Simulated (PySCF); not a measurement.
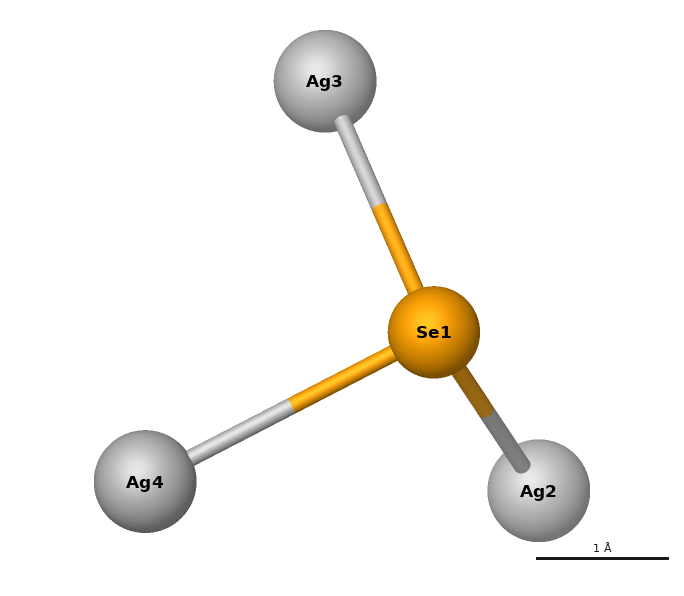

Atoms carry their numbers in the input. State: charge +1, singlet. The geometry was computed by an optimisation with PBE0/def2-SVP with core potentials.

Give the bond lengths.

```json
{"bond": "Se1–Ag2", "length (Å)": "2.478"}
{"bond": "Se1–Ag3", "length (Å)": "2.478"}
{"bond": "Se1–Ag4", "length (Å)": "2.478"}
```

Its softest mode lies under 30 cm⁻¹, so another, bent or twisted shape can't be ruled out. The search tried a few shapes and spins; others may lie lower.

Timing: the run behind this (4 atoms in its input) took 60 s on 4 threads (processor not recorded).
